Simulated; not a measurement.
# Geometry relaxation of PF₃

PF₃, SMILES FP(F)F, computed with HF/def2-SVP, RHF.

The geometry comes from this level: PBE0-D4/def2-TZVP. Figures and captions count atoms from 1; the log counts them from 0 in places.

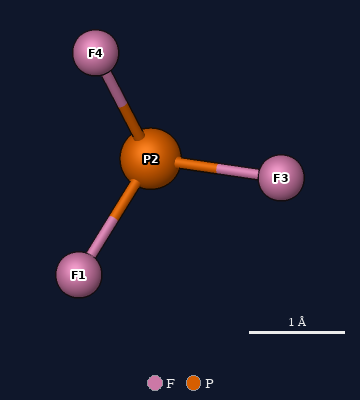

Figure 1. The structure as given in the input (ball-and-stick view, seen at a tilt; atoms are numbered from 1 in the order of the input). Bond lengths as drawn: F–P 1.57 Å.

## The input
```yaml
crystal:
  periodic: [false, false, false]
  atoms:
    - {symbol: F, position_ang: [0.834400, -0.663200, 0.874500]}
    - {symbol: P, position_ang: [-0.297500, 0.314600, 0.392300]}
    - {symbol: F, position_ang: [-1.061900, -0.696500, -0.536900]}
    - {symbol: F, position_ang: [0.525000, 1.045200, -0.730000]}
basis:
  gaussian:
    orbitals: def2-SVP
hamiltonian:
  xc: hf
scf:
  lower_state_search: light
relax:
  f_tol: 0.002
```

Command:
```bash
dft run job.yaml --threads 1 --pin off --max-ram 3480MiB --events-out events.jsonl --progress --plain --runs-dir runs
```

## What the program printed
```
The last accepted step is kept in runs//last_step.txt (removed where the run ends without a failure and the disk answers)
Functional definition: HF
  name "HF"
  exchange = exact_x
  correlation = 0
596 factors; integrals over basis functions are off by at most 2.3e-4 eV
mean field evaluation 1: about -17379.7664 eV, gradient 3.7e1 eV
mean field evaluation 2: about -17379.8025 eV, gradient 3.7e1 eV
mean field evaluation 4: about -17382.1838 eV, gradient 2.2e0 eV
mean field evaluation 8: about -17382.2057 eV, gradient 1.3e-4 eV
mean field -17382.20573373 eV, -638.7842786325 hartree, gradient 9.4e-6 eV, S^2 0.000000; 0 other end points of the search recorded, 0 dependent functions left out
the calculation of the forces begins
reference -17382.20573373 eV, -638.7842786325 hartree; 21, 21 occupied and 39, 39 virtual orbitals, 596 factors
relax step   1: F+E_penalty+E_count = -17382.20573373 eV  Δ(F+E_penalty+E_count) = +0.000e0 eV  max|allowed force component| = 1.711e-1 eV/Å  Δτ_max = 0.0000 Å  (31 SCF iters, accepted)
these checks for a lower state are left out or cut short: starts, cluster_reference, orbital_swaps, neighbouring_geometries, increment
596 factors; integrals over basis functions are off by at most 2.3e-4 eV
mean field evaluation 16: about -17382.2069 eV, gradient 4.9e-3 eV
mean field -17382.20691548 eV, -638.7843220610 hartree, gradient 6.2e-5 eV, S^2 0.000000; 0 other end points of the search recorded, 0 dependent functions left out
the calculation of the forces begins
reference -17382.20691548 eV, -638.7843220610 hartree; 21, 21 occupied and 39, 39 virtual orbitals, 596 factors
relax step   2: F+E_penalty+E_count = -17382.20691548 eV  Δ(F+E_penalty+E_count) = -1.182e-3 eV  max|allowed force component| = 6.446e-2 eV/Å  Δτ_max = 0.0043 Å  (33 SCF iters, accepted)
these checks for a lower state are left out or cut short: starts, cluster_reference, orbital_swaps, neighbouring_geometries, increment
596 factors; integrals over basis functions are off by at most 2.3e-4 eV
mean field -17382.20705793 eV, -638.7843272959 hartree, gradient 6.2e-5 eV, S^2 0.000000; 0 other end points of the search recorded, 0 dependent functions left out
the calculation of the forces begins
reference -17382.20705793 eV, -638.7843272959 hartree; 21, 21 occupied and 39, 39 virtual orbitals, 596 factors
relax step   3: F+E_penalty+E_count = -17382.20705793 eV  Δ(F+E_penalty+E_count) = -1.424e-4 eV  max|allowed force component| = 3.465e-3 eV/Å  Δτ_max = 0.0022 Å  (33 SCF iters, accepted)
these checks for a lower state are left out or cut short: starts, cluster_reference, orbital_swaps, neighbouring_geometries, increment
596 factors; integrals over basis functions are off by at most 2.3e-4 eV
mean field -17382.20705851 eV, -638.7843273169 hartree, gradient 4.6e-5 eV, S^2 0.000000; 0 other end points of the search recorded, 0 dependent functions left out
the calculation of the forces begins
reference -17382.20705851 eV, -638.7843273169 hartree; 21, 21 occupied and 39, 39 virtual orbitals, 596 factors
relax step   4: F+E_penalty+E_count = -17382.20705851 eV  Δ(F+E_penalty+E_count) = -5.734e-7 eV  max|allowed force component| = 1.419e-4 eV/Å  Δτ_max = 0.0001 Å  (19 SCF iters, accepted)
596 factors; integrals over basis functions are off by at most 2.3e-4 eV
mean field evaluation 32: about -17379.7519 eV, gradient 3.7e1 eV
```

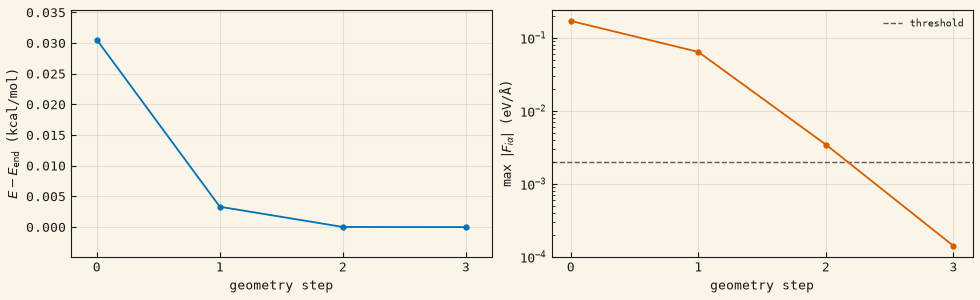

Figure 2. Progress of the relaxation, step by step (the first geometry is step 0 here and step 1 in the log). Over 3 geometry steps the energy falls by 0.03 kcal/mol. The largest force component goes from 0.17 to 0.00014 eV/Å. P2 moves most after the best rigid fit: 0.006 Å. Largest moves by element: P 0.006 Å, F 0.005 Å. (Atoms are counted from 1 in the order of the input.)

```
mean field -17382.20705851 eV, -638.7843273169 hartree, gradient 4.6e-5 eV, S^2 0.000000; 1 other end points of the search recorded, 0 dependent functions left out
the calculation of the forces begins
reference -17382.20705851 eV, -638.7843273169 hartree; 21, 21 occupied and 39, 39 virtual orbitals, 596 factors
Total energy: -17382.20705851 eV, -638.7843273169 hartree
Atom 0 at     0.833293    -0.662709     0.870063 Å, force     0.000142    -0.000120     0.000097 eV/Å
Atom 1 at    -0.300795     0.318063     0.396613 Å, force    -0.000107     0.000115     0.000127 eV/Å
Atom 2 at    -1.057313    -0.695873    -0.537109 Å, force    -0.000135    -0.000127    -0.000098 eV/Å
Atom 3 at     0.524815     1.040620    -0.729666 Å, force     0.000100     0.000132    -0.000126 eV/Å
Dipole moment:    -0.172355     0.182236     0.227274 e Å
```

## Trajectory as extended XYZ (Å, eV, eV/Å), 4 frames, from step=1 to step=4
```
4
Properties=species:S:1:pos:R:3:forces:R:3 step=1 energy=-17382.20573
F     0.8344   -0.6632    0.8745    0.0244  -0.0318  -0.0839
P    -0.2975    0.3146    0.3923   -0.1322   0.1372   0.1711
F    -1.0619   -0.6965   -0.5369    0.0755  -0.0291  -0.0454
F     0.5250    1.0452   -0.7300    0.0323  -0.0764  -0.0418
4
Properties=species:S:1:pos:R:3:forces:R:3 step=2 energy=-17382.20691
F     0.8335   -0.6628    0.8714    0.0156  -0.0169  -0.0232
P    -0.2997    0.3169    0.3952   -0.0504   0.0517   0.0645
F    -1.0586   -0.6960   -0.5370    0.0190  -0.0157  -0.0203
F     0.5248    1.0419   -0.7297    0.0159  -0.0191  -0.0209
4
Properties=species:S:1:pos:R:3:forces:R:3 step=3 energy=-17382.20706
F     0.8333   -0.6628    0.8701   -0.0029   0.0025  -0.0016
P    -0.3008    0.3181    0.3966    0.0026  -0.0027  -0.0035
F    -1.0574   -0.6959   -0.5371    0.0023   0.0025   0.0023
F     0.5248    1.0407   -0.7297   -0.0020  -0.0022   0.0028
4
Properties=species:S:1:pos:R:3:forces:R:3 step=4 energy=-17382.20706
F     0.8333   -0.6627    0.8701    0.0001  -0.0001   0.0001
P    -0.3008    0.3181    0.3966   -0.0001   0.0001   0.0001
F    -1.0573   -0.6959   -0.5371   -0.0001  -0.0001  -0.0001
F     0.5248    1.0406   -0.7297    0.0001   0.0001  -0.0001
```

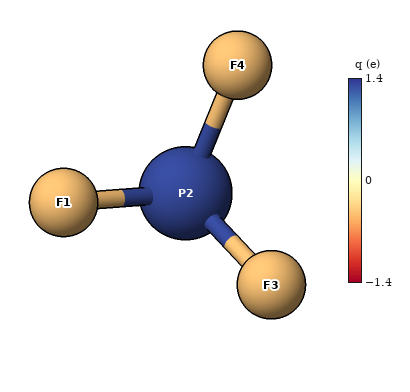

Figure 3. Mulliken charges, as the colour of each atom (ball-and-stick view, seen on its broad side; atoms are numbered from 1 in the order of the input). By element: F −0.43 and P +1.30 e.

## Summary

```json
{"quantity": "outcome", "value": "converged"}
{"quantity": "total energy", "value": "−638.784327 hartree"}
{"quantity": "basis functions", "value": "60"}
{"quantity": "largest force", "value": "0.000 eV/Å"}
{"quantity": "SCF solution under orbital rotations", "value": "stable"}
{"quantity": "dipole moment", "value": "1.63 D"}
{"quantity": "hardware", "value": "1 thread of Intel Xeon (Sapphire Rapids), 16 GiB of memory available, shared host"}
{"quantity": "wall time", "value": "1.9 s"}
{"quantity": "peak memory", "value": "0.11 GiB"}
```
